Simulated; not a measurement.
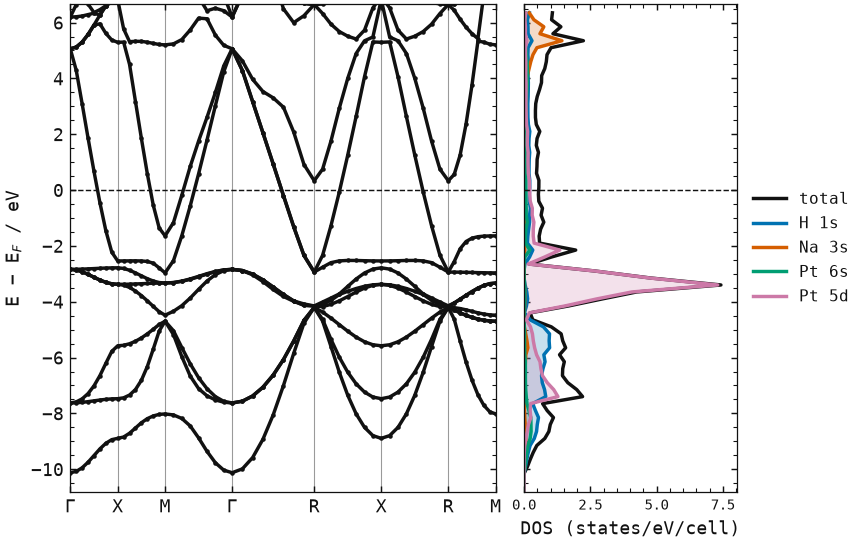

Describe the figure.

Band structure and density of states of NaH₃Pt, space group Pm-3m, 5 atoms in the cell. DFT with PBE, PAW plane waves, no spin polarisation, 9×9×9 k mesh, Gaussian smearing of 0.1 eV. Energies are counted from the Fermi level. The path runs straight from each named point to the next. The partial curves are projected on Löwdin-orthogonalised atomic shells.

A metal: 2 bands cross the Fermi level along this path. Bands cross the Fermi level on Γ–X, X–M, M–Γ, Γ–R, R–X and X–R, and not on R–M. At R the nearest levels lie 2.94 eV below and 0.33 eV above the Fermi level. The density of states at the Fermi level is about 0.55 per eV and cell (mean within 0.25 eV), or 0.11 per atom.

The structure was built from a prototype or by substitution, so it need not be a known phase. Spin-orbit coupling is left out, which matters for Pt.

Cost: the run behind this (5 atoms in its input) took 38 s on one thread (processor not recorded). The program was a development build.
